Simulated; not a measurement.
**Molecular dynamics, with input and output: CH3ClF2Si (part 1 of 4)**

The run: molecular dynamics of CH3ClF2Si, SMILES F[SiH2]C(F)Cl. Method and program: RHF/def2-SVP.

It belongs to a series of runs on one base structure; here: dynamics from the start. Figures and captions count atoms from 1; the log counts them from 0 in places.

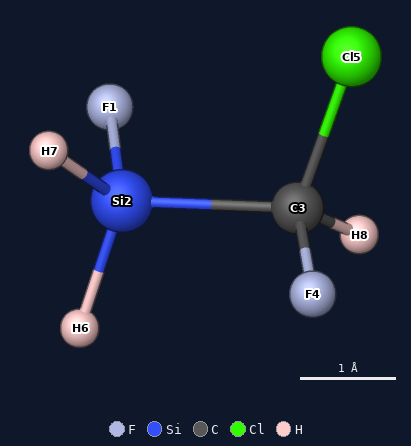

Fig. 1: The structure as given in the input (ball-and-stick view, seen at a tilt; atoms are numbered from 1 in the order of the input). Bond lengths as drawn: C–Cl 1.78 Å, C–F 1.35 Å, C–H 1.09 Å, C–Si 1.91 Å, F–Si 1.61 Å and H–Si 1.47 Å.

The input
```yaml
crystal:
  periodic: [false, false, false]
  atoms:
    - { symbol: F, position_ang: [-1.4243, 1.48759, -0.123447] }
    - { symbol: Si, position_ang: [-0.065627, 0.841371, 0.441201] }
    - { symbol: C, position_ang: [0.068232, -0.905804, -0.310462] }
    - { symbol: F, position_ang: [1.145835, -1.520599, 0.226884] }
    - { symbol: Cl, position_ang: [0.266566, -0.810466, -2.080549] }
    - { symbol: H, position_ang: [-0.176722, 0.727149, 1.90368] }
    - { symbol: H, position_ang: [1.081682, 1.654021, 0.022238] }
    - { symbol: H, position_ang: [-0.803467, -1.530362, -0.135245] }
basis:
  gaussian: { orbitals: def2-SVP }
hamiltonian:
  xc: hf
md:
  timestep: 0.25
  n_steps: 150
  ensemble: nvt_langevin
  temperature: 300.0
  initial_velocities: maxwell_boltzmann
  seed: 610363
  friction: 0.001
scf:
  lower_state_search: "off"
```

Launched with:
```bash
dft run input.yaml --threads 1 --pin off --max-ram 2048MiB --backend cpu --events-out ev --progress --plain --runs-dir out
```

Log
```
Engine: dft, aarch64-unknown-linux-gnu
Functional definition: HF
  exchange = exact_x
  correlation = 0
these checks for a lower state are left out or cut short: stability, starts, cluster_reference, orbital_swaps, neighbouring_geometries, increment
947 factors; integrals over basis functions are off by at most 6.3e-4 eV
mean field evaluation 1: about -26842.4180 eV, gradient 3.3e1 eV
mean field evaluation 2: about -26842.4879 eV, gradient 3.3e1 eV
mean field evaluation 4: about -26844.9634 eV, gradient 2.7e0 eV
mean field evaluation 8: about -26844.9968 eV, gradient 1.5e-1 eV
mean field -26844.99696690 eV, -986.5354423412 hartree, gradient 1.2e-6 eV, S^2 0.000000; 0 other end points of the search recorded, 0 dependent functions left out
the calculation of the forces begins
reference -26844.99696690 eV, -986.5354423412 hartree; 29, 29 occupied and 64, 64 virtual orbitals, 947 factors
md step     0: t =     0.00 fs  T =   262.5 K  F+E_penalty+E_count = -26844.99696690 eV  E_kin = 0.271446 eV  (24 SCF iters)
these checks for a lower state are left out or cut short: stability, starts, cluster_reference, orbital_swaps, neighbouring_geometries, increment
947 factors; integrals over basis functions are off by at most 6.3e-4 eV
mean field evaluation 16: about -26844.9951 eV, gradient 3.8e-1 eV
mean field -26844.99553214 eV, -986.5353896147 hartree, gradient 5.6e-6 eV, S^2 0.000000; 0 other end points of the search recorded, 0 dependent functions left out
the calculation of the forces begins
reference -26844.99553214 eV, -986.5353896147 hartree; 29, 29 occupied and 64, 64 virtual orbitals, 947 factors
md step     1: t =     0.25 fs  T =   261.2 K  F+E_penalty+E_count = -26844.99553214 eV  E_kin = 0.270089 eV  (14 SCF iters)
[... from here on the SCF iterations and repeated set-up lines of each step are left out, up to the last step ...]
md step     2: t =     0.50 fs  T =   257.3 K  F+E_penalty+E_count = -26844.99129975 eV  E_kin = 0.266074 eV  (14 SCF iters)
md step     3: t =     0.75 fs  T =   248.5 K  F+E_penalty+E_count = -26844.98441201 eV  E_kin = 0.257017 eV  (14 SCF iters)
md step     4: t =     1.00 fs  T =   234.0 K  F+E_penalty+E_count = -26844.97515392 eV  E_kin = 0.241931 eV  (14 SCF iters)
md step     5: t =     1.25 fs  T =   221.2 K  F+E_penalty+E_count = -26844.96404035 eV  E_kin = 0.228790 eV  (14 SCF iters)
md step     6: t =     1.50 fs  T =   205.6 K  F+E_penalty+E_count = -26844.95171460 eV  E_kin = 0.212639 eV  (14 SCF iters)
md step     7: t =     1.75 fs  T =   193.9 K  F+E_penalty+E_count = -26844.93876285 eV  E_kin = 0.200493 eV  (14 SCF iters)
md step     8: t =     2.00 fs  T =   180.1 K  F+E_penalty+E_count = -26844.92584693 eV  E_kin = 0.186198 eV  (14 SCF iters)
md step     9: t =     2.25 fs  T =   168.5 K  F+E_penalty+E_count = -26844.91384299 eV  E_kin = 0.174289 eV  (15 SCF iters)
md step    10: t =     2.50 fs  T =   159.4 K  F+E_penalty+E_count = -26844.90331751 eV  E_kin = 0.164874 eV  (15 SCF iters)
md step    11: t =     2.75 fs  T =   150.1 K  F+E_penalty+E_count = -26844.89471127 eV  E_kin = 0.155260 eV  (15 SCF iters)
md step    12: t =     3.00 fs  T =   146.7 K  F+E_penalty+E_count = -26844.88825670 eV  E_kin = 0.151670 eV  (14 SCF iters)
md step    13: t =     3.25 fs  T =   142.6 K  F+E_penalty+E_count = -26844.88400843 eV  E_kin = 0.147510 eV  (14 SCF iters)
md step    14: t =     3.50 fs  T =   140.3 K  F+E_penalty+E_count = -26844.88210795 eV  E_kin = 0.145032 eV  (14 SCF iters)
md step    15: t =     3.75 fs  T =   139.6 K  F+E_penalty+E_count = -26844.88249084 eV  E_kin = 0.144345 eV  (14 SCF iters)
md step    16: t =     4.00 fs  T =   142.9 K  F+E_penalty+E_count = -26844.88509372 eV  E_kin = 0.147757 eV  (14 SCF iters)
md step    17: t =     4.25 fs  T =   149.0 K  F+E_penalty+E_count = -26844.88965228 eV  E_kin = 0.154082 eV  (14 SCF iters)
md step    18: t =     4.50 fs  T =   153.0 K  F+E_penalty+E_count = -26844.89553607 eV  E_kin = 0.158214 eV  (14 SCF iters)
md step    19: t =     4.75 fs  T =   162.0 K  F+E_penalty+E_count = -26844.90227417 eV  E_kin = 0.167535 eV  (14 SCF iters)
md step    20: t =     5.00 fs  T =   170.5 K  F+E_penalty+E_count = -26844.90933343 eV  E_kin = 0.176306 eV  (14 SCF iters)
md step    21: t =     5.25 fs  T =   176.2 K  F+E_penalty+E_count = -26844.91594802 eV  E_kin = 0.182181 eV  (14 SCF iters)
md step    22: t =     5.50 fs  T =   177.1 K  F+E_penalty+E_count = -26844.92153044 eV  E_kin = 0.183113 eV  (14 SCF iters)
md step    23: t =     5.75 fs  T =   184.8 K  F+E_penalty+E_count = -26844.92575987 eV  E_kin = 0.191054 eV  (14 SCF iters)
md step    24: t =     6.00 fs  T =   188.8 K  F+E_penalty+E_count = -26844.92836143 eV  E_kin = 0.195206 eV  (13 SCF iters)
md step    25: t =     6.25 fs  T =   189.1 K  F+E_penalty+E_count = -26844.92907248 eV  E_kin = 0.195580 eV  (13 SCF iters)
md step    26: t =     6.50 fs  T =   186.0 K  F+E_penalty+E_count = -26844.92773872 eV  E_kin = 0.192378 eV  (13 SCF iters)
md step    27: t =     6.75 fs  T =   181.4 K  F+E_penalty+E_count = -26844.92445089 eV  E_kin = 0.187596 eV  (13 SCF iters)
md step    28: t =     7.00 fs  T =   176.7 K  F+E_penalty+E_count = -26844.91937530 eV  E_kin = 0.182684 eV  (14 SCF iters)
md step    29: t =     7.25 fs  T =   169.6 K  F+E_penalty+E_count = -26844.91267715 eV  E_kin = 0.175419 eV  (14 SCF iters)
md step    30: t =     7.50 fs  T =   164.1 K  F+E_penalty+E_count = -26844.90465251 eV  E_kin = 0.169657 eV  (14 SCF iters)
md step    31: t =     7.75 fs  T =   157.1 K  F+E_penalty+E_count = -26844.89559122 eV  E_kin = 0.162461 eV  (14 SCF iters)
md step    32: t =     8.00 fs  T =   146.2 K  F+E_penalty+E_count = -26844.88586160 eV  E_kin = 0.151200 eV  (14 SCF iters)
md step    33: t =     8.25 fs  T =   138.8 K  F+E_penalty+E_count = -26844.87593518 eV  E_kin = 0.143483 eV  (14 SCF iters)
md step    34: t =     8.50 fs  T =   127.7 K  F+E_penalty+E_count = -26844.86623731 eV  E_kin = 0.132050 eV  (14 SCF iters)
md step    35: t =     8.75 fs  T =   120.0 K  F+E_penalty+E_count = -26844.85703671 eV  E_kin = 0.124114 eV  (14 SCF iters)
md step    36: t =     9.00 fs  T =   110.0 K  F+E_penalty+E_count = -26844.84881204 eV  E_kin = 0.113700 eV  (14 SCF iters)
md step    37: t =     9.25 fs  T =   102.0 K  F+E_penalty+E_count = -26844.84213229 eV  E_kin = 0.105475 eV  (14 SCF iters)
md step    38: t =     9.50 fs  T =    96.5 K  F+E_penalty+E_count = -26844.83723648 eV  E_kin = 0.099839 eV  (14 SCF iters)
md step    39: t =     9.75 fs  T =    92.0 K  F+E_penalty+E_count = -26844.83429275 eV  E_kin = 0.095093 eV  (14 SCF iters)
md step    40: t =    10.00 fs  T =    90.4 K  F+E_penalty+E_count = -26844.83351292 eV  E_kin = 0.093458 eV  (14 SCF iters)
md step    41: t =    10.25 fs  T =    93.7 K  F+E_penalty+E_count = -26844.83504014 eV  E_kin = 0.096844 eV  (14 SCF iters)
md step    42: t =    10.50 fs  T =    99.3 K  F+E_penalty+E_count = -26844.83893898 eV  E_kin = 0.102673 eV  (14 SCF iters)
md step    43: t =    10.75 fs  T =   104.3 K  F+E_penalty+E_count = -26844.84517238 eV  E_kin = 0.107874 eV  (14 SCF iters)
md step    44: t =    11.00 fs  T =   112.8 K  F+E_penalty+E_count = -26844.85350617 eV  E_kin = 0.116660 eV  (14 SCF iters)
md step    45: t =    11.25 fs  T =   124.4 K  F+E_penalty+E_count = -26844.86344568 eV  E_kin = 0.128634 eV  (14 SCF iters)
md step    46: t =    11.50 fs  T =   132.0 K  F+E_penalty+E_count = -26844.87446534 eV  E_kin = 0.136451 eV  (14 SCF iters)
md step    47: t =    11.75 fs  T =   143.0 K  F+E_penalty+E_count = -26844.88609683 eV  E_kin = 0.147872 eV  (14 SCF iters)
md step    48: t =    12.00 fs  T =   155.5 K  F+E_penalty+E_count = -26844.89803824 eV  E_kin = 0.160820 eV  (14 SCF iters)
md step    49: t =    12.25 fs  T =   167.4 K  F+E_penalty+E_count = -26844.90992168 eV  E_kin = 0.173150 eV  (14 SCF iters)
md step    50: t =    12.50 fs  T =   176.9 K  F+E_penalty+E_count = -26844.92110617 eV  E_kin = 0.182978 eV  (14 SCF iters)
md step    51: t =    12.75 fs  T =   189.5 K  F+E_penalty+E_count = -26844.93119193 eV  E_kin = 0.195939 eV  (14 SCF iters)
md step    52: t =    13.00 fs  T =   199.0 K  F+E_penalty+E_count = -26844.93980071 eV  E_kin = 0.205772 eV  (14 SCF iters)
md step    53: t =    13.25 fs  T =   203.7 K  F+E_penalty+E_count = -26844.94651477 eV  E_kin = 0.210664 eV  (14 SCF iters)
md step    54: t =    13.50 fs  T =   207.9 K  F+E_penalty+E_count = -26844.95106279 eV  E_kin = 0.214941 eV  (14 SCF iters)
md step    55: t =    13.75 fs  T =   206.1 K  F+E_penalty+E_count = -26844.95326227 eV  E_kin = 0.213164 eV  (14 SCF iters)
md step    56: t =    14.00 fs  T =   207.9 K  F+E_penalty+E_count = -26844.95307456 eV  E_kin = 0.214959 eV  (14 SCF iters)
md step    57: t =    14.25 fs  T =   207.2 K  F+E_penalty+E_count = -26844.95046810 eV  E_kin = 0.214288 eV  (14 SCF iters)
md step    58: t =    14.50 fs  T =   199.1 K  F+E_penalty+E_count = -26844.94562829 eV  E_kin = 0.205884 eV  (14 SCF iters)
md step    59: t =    14.75 fs  T =   194.0 K  F+E_penalty+E_count = -26844.93902011 eV  E_kin = 0.200613 eV  (14 SCF iters)
md step    60: t =    15.00 fs  T =   185.9 K  F+E_penalty+E_count = -26844.93102223 eV  E_kin = 0.192184 eV  (14 SCF iters)
md step    61: t =    15.25 fs  T =   179.4 K  F+E_penalty+E_count = -26844.92199424 eV  E_kin = 0.185466 eV  (15 SCF iters)
md step    62: t =    15.50 fs  T =   167.9 K  F+E_penalty+E_count = -26844.91253230 eV  E_kin = 0.173640 eV  (15 SCF iters)
md step    63: t =    15.75 fs  T =   156.9 K  F+E_penalty+E_count = -26844.90340977 eV  E_kin = 0.162291 eV  (15 SCF iters)
md step    64: t =    16.00 fs  T =   148.1 K  F+E_penalty+E_count = -26844.89511448 eV  E_kin = 0.153153 eV  (15 SCF iters)
md step    65: t =    16.25 fs  T =   146.0 K  F+E_penalty+E_count = -26844.88811626 eV  E_kin = 0.150992 eV  (15 SCF iters)
md step    66: t =    16.50 fs  T =   139.8 K  F+E_penalty+E_count = -26844.88297039 eV  E_kin = 0.144608 eV  (15 SCF iters)
md step    67: t =    16.75 fs  T =   137.6 K  F+E_penalty+E_count = -26844.88000002 eV  E_kin = 0.142331 eV  (15 SCF iters)
md step    68: t =    17.00 fs  T =   137.5 K  F+E_penalty+E_count = -26844.87935035 eV  E_kin = 0.142234 eV  (15 SCF iters)
md step    69: t =    17.25 fs  T =   138.8 K  F+E_penalty+E_count = -26844.88099084 eV  E_kin = 0.143521 eV  (15 SCF iters)
md step    70: t =    17.50 fs  T =   139.8 K  F+E_penalty+E_count = -26844.88474587 eV  E_kin = 0.144572 eV  (15 SCF iters)
md step    71: t =    17.75 fs  T =   147.6 K  F+E_penalty+E_count = -26844.89039463 eV  E_kin = 0.152617 eV  (14 SCF iters)
md step    72: t =    18.00 fs  T =   151.5 K  F+E_penalty+E_count = -26844.89738244 eV  E_kin = 0.156654 eV  (14 SCF iters)
md step    73: t =    18.25 fs  T =   156.8 K  F+E_penalty+E_count = -26844.90493355 eV  E_kin = 0.162179 eV  (15 SCF iters)
md step    74: t =    18.50 fs  T =   162.8 K  F+E_penalty+E_count = -26844.91264447 eV  E_kin = 0.168364 eV  (15 SCF iters)
md step    75: t =    18.75 fs  T =   172.9 K  F+E_penalty+E_count = -26844.92023821 eV  E_kin = 0.178807 eV  (15 SCF iters)
md step    76: t =    19.00 fs  T =   183.7 K  F+E_penalty+E_count = -26844.92717838 eV  E_kin = 0.189930 eV  (15 SCF iters)
md step    77: t =    19.25 fs  T =   189.8 K  F+E_penalty+E_count = -26844.93298227 eV  E_kin = 0.196218 eV  (15 SCF iters)
md step    78: t =    19.50 fs  T =   193.1 K  F+E_penalty+E_count = -26844.93725059 eV  E_kin = 0.199730 eV  (15 SCF iters)
md step    79: t =    19.75 fs  T =   197.9 K  F+E_penalty+E_count = -26844.93967517 eV  E_kin = 0.204682 eV  (14 SCF iters)
md step    80: t =    20.00 fs  T =   197.7 K  F+E_penalty+E_count = -26844.94008302 eV  E_kin = 0.204406 eV  (14 SCF iters)
md step    81: t =    20.25 fs  T =   192.6 K  F+E_penalty+E_count = -26844.93849390 eV  E_kin = 0.199181 eV  (14 SCF iters)
md step    82: t =    20.50 fs  T =   190.7 K  F+E_penalty+E_count = -26844.93498677 eV  E_kin = 0.197225 eV  (14 SCF iters)
md step    83: t =    20.75 fs  T =   186.8 K  F+E_penalty+E_count = -26844.92966929 eV  E_kin = 0.193137 eV  (14 SCF iters)
md step    84: t =    21.00 fs  T =   179.7 K  F+E_penalty+E_count = -26844.92272813 eV  E_kin = 0.185838 eV  (14 SCF iters)
md step    85: t =    21.25 fs  T =   167.6 K  F+E_penalty+E_count = -26844.91451778 eV  E_kin = 0.173280 eV  (15 SCF iters)
md step    86: t =    21.50 fs  T =   160.7 K  F+E_penalty+E_count = -26844.90542984 eV  E_kin = 0.166177 eV  (15 SCF iters)
md step    87: t =    21.75 fs  T =   149.9 K  F+E_penalty+E_count = -26844.89573653 eV  E_kin = 0.155054 eV  (15 SCF iters)
md step    88: t =    22.00 fs  T =   139.5 K  F+E_penalty+E_count = -26844.88578505 eV  E_kin = 0.144273 eV  (15 SCF iters)
md step    89: t =    22.25 fs  T =   128.4 K  F+E_penalty+E_count = -26844.87607247 eV  E_kin = 0.132728 eV  (15 SCF iters)
md step    90: t =    22.50 fs  T =   121.3 K  F+E_penalty+E_count = -26844.86691800 eV  E_kin = 0.125396 eV  (15 SCF iters)
md step    91: t =    22.75 fs  T =   114.8 K  F+E_penalty+E_count = -26844.85863555 eV  E_kin = 0.118721 eV  (15 SCF iters)
md step    92: t =    23.00 fs  T =   109.6 K  F+E_penalty+E_count = -26844.85163372 eV  E_kin = 0.113336 eV  (15 SCF iters)
md step    93: t =    23.25 fs  T =   102.1 K  F+E_penalty+E_count = -26844.84635895 eV  E_kin = 0.105578 eV  (15 SCF iters)
md step    94: t =    23.50 fs  T =   101.7 K  F+E_penalty+E_count = -26844.84303678 eV  E_kin = 0.105206 eV  (15 SCF iters)
md step    95: t =    23.75 fs  T =    99.7 K  F+E_penalty+E_count = -26844.84169407 eV  E_kin = 0.103076 eV  (15 SCF iters)
md step    96: t =    24.00 fs  T =   100.5 K  F+E_penalty+E_count = -26844.84242759 eV  E_kin = 0.103925 eV  (15 SCF iters)
md step    97: t =    24.25 fs  T =   102.9 K  F+E_penalty+E_count = -26844.84513860 eV  E_kin = 0.106386 eV  (15 SCF iters)
md step    98: t =    24.50 fs  T =   103.9 K  F+E_penalty+E_count = -26844.84952350 eV  E_kin = 0.107486 eV  (16 SCF iters)
md step    99: t =    24.75 fs  T =   110.2 K  F+E_penalty+E_count = -26844.85540282 eV  E_kin = 0.113972 eV  (15 SCF iters)
md step   100: t =    25.00 fs  T =   119.0 K  F+E_penalty+E_count = -26844.86274840 eV  E_kin = 0.123078 eV  (15 SCF iters)
md step   101: t =    25.25 fs  T =   128.2 K  F+E_penalty+E_count = -26844.87129957 eV  E_kin = 0.132518 eV  (15 SCF iters)
md step   102: t =    25.50 fs  T =   138.6 K  F+E_penalty+E_count = -26844.88081861 eV  E_kin = 0.143336 eV  (15 SCF iters)
md step   103: t =    25.75 fs  T =   146.3 K  F+E_penalty+E_count = -26844.89082578 eV  E_kin = 0.151251 eV  (15 SCF iters)
md step   104: t =    26.00 fs  T =   158.3 K  F+E_penalty+E_count = -26844.90082082 eV  E_kin = 0.163714 eV  (15 SCF iters)
md step   105: t =    26.25 fs  T =   167.5 K  F+E_penalty+E_count = -26844.91030667 eV  E_kin = 0.173227 eV  (15 SCF iters)
md step   106: t =    26.50 fs  T =   173.1 K  F+E_penalty+E_count = -26844.91876306 eV  E_kin = 0.179015 eV  (14 SCF iters)
md step   107: t =    26.75 fs  T =   180.9 K  F+E_penalty+E_count = -26844.92586644 eV  E_kin = 0.187108 eV  (14 SCF iters)
md step   108: t =    27.00 fs  T =   185.8 K  F+E_penalty+E_count = -26844.93138348 eV  E_kin = 0.192146 eV  (14 SCF iters)
md step   109: t =    27.25 fs  T =   186.2 K  F+E_penalty+E_count = -26844.93510942 eV  E_kin = 0.192510 eV  (14 SCF iters)
md step   110: t =    27.50 fs  T =   189.5 K  F+E_penalty+E_count = -26844.93682965 eV  E_kin = 0.195935 eV  (14 SCF iters)
md step   111: t =    27.75 fs  T =   188.5 K  F+E_penalty+E_count = -26844.93643570 eV  E_kin = 0.194974 eV  (14 SCF iters)
md step   112: t =    28.00 fs  T =   188.4 K  F+E_penalty+E_count = -26844.93408897 eV  E_kin = 0.194847 eV  (14 SCF iters)
md step   113: t =    28.25 fs  T =   188.9 K  F+E_penalty+E_count = -26844.92991660 eV  E_kin = 0.195293 eV  (14 SCF iters)
md step   114: t =    28.50 fs  T =   179.7 K  F+E_penalty+E_count = -26844.92421875 eV  E_kin = 0.185829 eV  (14 SCF iters)
md step   115: t =    28.75 fs  T =   174.8 K  F+E_penalty+E_count = -26844.91741406 eV  E_kin = 0.180765 eV  (14 SCF iters)
md step   116: t =    29.00 fs  T =   170.3 K  F+E_penalty+E_count = -26844.90967694 eV  E_kin = 0.176118 eV  (15 SCF iters)
md step   117: t =    29.25 fs  T =   159.8 K  F+E_penalty+E_count = -26844.90157509 eV  E_kin = 0.165204 eV  (15 SCF iters)
md step   118: t =    29.50 fs  T =   150.1 K  F+E_penalty+E_count = -26844.89379144 eV  E_kin = 0.155243 eV  (15 SCF iters)
md step   119: t =    29.75 fs  T =   142.0 K  F+E_penalty+E_count = -26844.88679438 eV  E_kin = 0.146839 eV  (14 SCF iters)
md step   120: t =    30.00 fs  T =   137.2 K  F+E_penalty+E_count = -26844.88118536 eV  E_kin = 0.141837 eV  (14 SCF iters)
md step   121: t =    30.25 fs  T =   134.5 K  F+E_penalty+E_count = -26844.87743250 eV  E_kin = 0.139061 eV  (15 SCF iters)
md step   122: t =    30.50 fs  T =   133.1 K  F+E_penalty+E_count = -26844.87565201 eV  E_kin = 0.137664 eV  (15 SCF iters)
md step   123: t =    30.75 fs  T =   133.5 K  F+E_penalty+E_count = -26844.87593008 eV  E_kin = 0.138066 eV  (15 SCF iters)
md step   124: t =    31.00 fs  T =   136.0 K  F+E_penalty+E_count = -26844.87836341 eV  E_kin = 0.140661 eV  (15 SCF iters)
md step   125: t =    31.25 fs  T =   138.8 K  F+E_penalty+E_count = -26844.88271015 eV  E_kin = 0.143525 eV  (14 SCF iters)
md step   126: t =    31.50 fs  T =   144.6 K  F+E_penalty+E_count = -26844.88872737 eV  E_kin = 0.149523 eV  (14 SCF iters)
md step   127: t =    31.75 fs  T =   150.7 K  F+E_penalty+E_count = -26844.89598648 eV  E_kin = 0.155860 eV  (14 SCF iters)
md step   128: t =    32.00 fs  T =   156.9 K  F+E_penalty+E_count = -26844.90395028 eV  E_kin = 0.162221 eV  (14 SCF iters)
md step   129: t =    32.25 fs  T =   166.2 K  F+E_penalty+E_count = -26844.91218204 eV  E_kin = 0.171867 eV  (14 SCF iters)
md step   130: t =    32.50 fs  T =   172.6 K  F+E_penalty+E_count = -26844.92018149 eV  E_kin = 0.178485 eV  (15 SCF iters)
md step   131: t =    32.75 fs  T =   181.1 K  F+E_penalty+E_count = -26844.92748638 eV  E_kin = 0.187274 eV  (15 SCF iters)
md step   132: t =    33.00 fs  T =   189.4 K  F+E_penalty+E_count = -26844.93359973 eV  E_kin = 0.195884 eV  (15 SCF iters)
md step   133: t =    33.25 fs  T =   190.6 K  F+E_penalty+E_count = -26844.93815631 eV  E_kin = 0.197077 eV  (15 SCF iters)
md step   134: t =    33.50 fs  T =   197.7 K  F+E_penalty+E_count = -26844.94095889 eV  E_kin = 0.204458 eV  (15 SCF iters)
md step   135: t =    33.75 fs  T =   197.3 K  F+E_penalty+E_count = -26844.94185555 eV  E_kin = 0.204037 eV  (15 SCF iters)
md step   136: t =    34.00 fs  T =   194.7 K  F+E_penalty+E_count = -26844.94082889 eV  E_kin = 0.201353 eV  (15 SCF iters)
md step   137: t =    34.25 fs  T =   190.2 K  F+E_penalty+E_count = -26844.93790254 eV  E_kin = 0.196692 eV  (15 SCF iters)
md step   138: t =    34.50 fs  T =   189.1 K  F+E_penalty+E_count = -26844.93316641 eV  E_kin = 0.195504 eV  (15 SCF iters)
md step   139: t =    34.75 fs  T =   183.5 K  F+E_penalty+E_count = -26844.92685108 eV  E_kin = 0.189738 eV  (15 SCF iters)
md step   140: t =    35.00 fs  T =   178.1 K  F+E_penalty+E_count = -26844.91927337 eV  E_kin = 0.184144 eV  (15 SCF iters)
md step   141: t =    35.25 fs  T =   171.6 K  F+E_penalty+E_count = -26844.91070615 eV  E_kin = 0.177407 eV  (15 SCF iters)
md step   142: t =    35.50 fs  T =   164.6 K  F+E_penalty+E_count = -26844.90150549 eV  E_kin = 0.170206 eV  (15 SCF iters)
md step   143: t =    35.75 fs  T =   153.2 K  F+E_penalty+E_count = -26844.89210293 eV  E_kin = 0.158385 eV  (15 SCF iters)
md step   144: t =    36.00 fs  T =   142.3 K  F+E_penalty+E_count = -26844.88291524 eV  E_kin = 0.147182 eV  (15 SCF iters)
md step   145: t =    36.25 fs  T =   133.1 K  F+E_penalty+E_count = -26844.87416718 eV  E_kin = 0.137634 eV  (15 SCF iters)
md step   146: t =    36.50 fs  T =   122.5 K  F+E_penalty+E_count = -26844.86606523 eV  E_kin = 0.126704 eV  (15 SCF iters)
md step   147: t =    36.75 fs  T =   116.4 K  F+E_penalty+E_count = -26844.85903747 eV  E_kin = 0.120371 eV  (16 SCF iters)
md step   148: t =    37.00 fs  T =   107.8 K  F+E_penalty+E_count = -26844.85335878 eV  E_kin = 0.111502 eV  (16 SCF iters)
md step   149: t =    37.25 fs  T =   106.9 K  F+E_penalty+E_count = -26844.84919306 eV  E_kin = 0.110570 eV  (16 SCF iters)
these checks for a lower state are left out or cut short: stability, starts, cluster_reference, orbital_swaps, neighbouring_geometries, increment
947 factors; integrals over basis functions are off by at most 5.4e-4 eV
mean field -26844.84676052 eV, -986.5299223586 hartree, gradient 5.8e-6 eV, S^2 0.000000; 0 other end points of the search recorded, 0 dependent functions left out
the calculation of the forces begins
reference -26844.84676052 eV, -986.5299223586 hartree; 29, 29 occupied and 64, 64 virtual orbitals, 947 factors
md step   150: t =    37.50 fs  T =   103.5 K  F+E_penalty+E_count = -26844.84676052 eV  E_kin = 0.106999 eV  (16 SCF iters)
```

Run time: the run behind this (8 atoms in its input) needed 2.9 min on one thread of Arm Neoverse V2. The host was shared, so the time is rough. The program was a development build.
